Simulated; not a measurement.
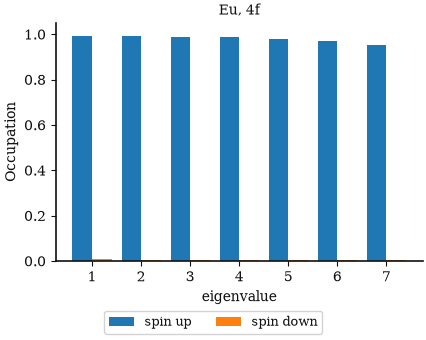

Eigenvalues of the local occupation matrix of the f shell (Löwdin-orthogonalised atomic projectors).

The material is EuAg, space group Pnma (No. 62), 8 atoms in the cell; a = 8.49 Å, b = 4.55 Å, c = 6.26 Å, α = 90.00°, β = 90.00°, γ = 90.00°.

Method: DFT r2SCAN, scalar-relativistic, plane waves, PAW, spin-polarised, 2×4×4 k mesh, 500 eV cutoff.

How many states of the shell are filled, counting eigenvalues over 0.6?

Counting eigenvalues over 0.6 as filled, Eu has 7 filled f states (f⁷), 7 up and 0 down; the eigenvalues sum to 6.9.

The run may have settled in a state above the lowest, so this need not be the ground state. The atoms aren't at rest in this cell (largest force 3.1 eV/Å), so the relaxed material can differ. The k mesh is coarse for this system. The cell is at 13 GPa in this functional. Spin-orbit coupling is left out, which matters for Eu. Open shells can settle in several states, and this one need not be the lowest.

Run time: the r2SCAN single point behind this (8 atoms in its input) took 14 s (wall time) on 8 threads of AMD EPYC 9R45 (Zen 5), with a peak memory of 2.4 GiB. The host was shared with other jobs. The program was a development build.
